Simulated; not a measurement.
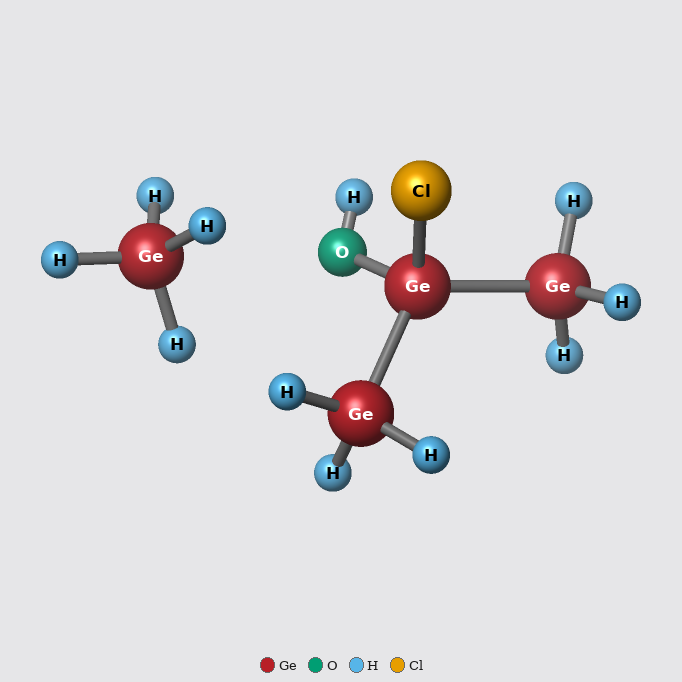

Figure made from data computed with an electronic-structure code.

The picture shows a molecular structure as a ball-and-stick model. Every bond is drawn as one stick, whatever its order.

Question: Give the formula.

Answer: ClGe4H11O, 17 atoms: 1 chlorine, 4 germanium, 11 hydrogen and 1 oxygen. Judged by distances it falls into 2 fragments: ClGe3H7O, GeH4.

Question: Count the bonded pairs by element.

Answer: 10 Ge–H, 2 Ge–Ge, 1 O–H, 1 Ge–O, 1 Cl–Ge. Sticks follow a distance rule.

Question: What is the point group of this geometry?

Answer: C1.

Time and hardware: the PBE0-D4/def2-TZVP run behind this (17 atoms in its input) needed 5.8 min (wall time) on one NVIDIA H100 GPU, with 4 threads of AMD EPYC 7R13. The host and GPU were shared, and the program was a development build.
